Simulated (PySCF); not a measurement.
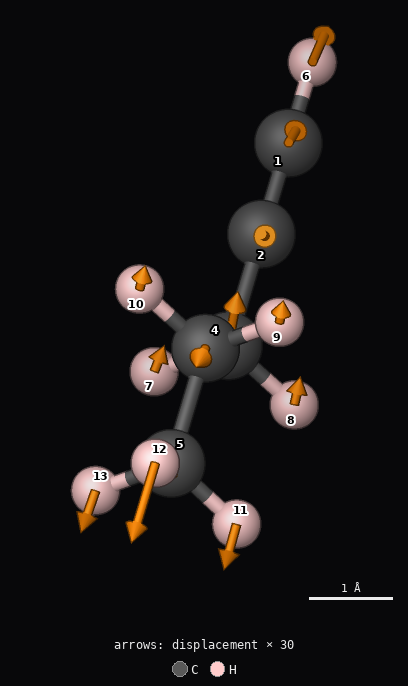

A relaxation of C5H8. The starting structure is drawn; orange arrows show the displacements, magnified 30 times. The two geometries are superimposed by the best rigid fit.

Style: ball-and-stick. Shown from a free direction.

The start comes from MMFF94s.

All numbers below come from PBE0-D3(BJ)/def2-SVP geometry optimisation, gas phase in PySCF. 

**Describe the change and its energy.**

The largest move after the best rigid fit is that of an H atom, 0.036 Å. By element the largest moves are H 0.036 Å, C 0.025 Å. Some distances before and after: C–C 1.470 → 1.457 Å, C–C 1.201 → 1.211 Å, C–H 1.066 → 1.074 Å, C–H 1.095 → 1.102 Å. Bond angles that change, for instance: C–C–C 111.1° → 113.6°. After 3 geometry steps the energy has fallen by 2.75 kJ/mol. Largest force component: 1.4 eV/Å at the start, 0.015 eV/Å at the end. The run took of the order of 22 core-seconds on a shared host.
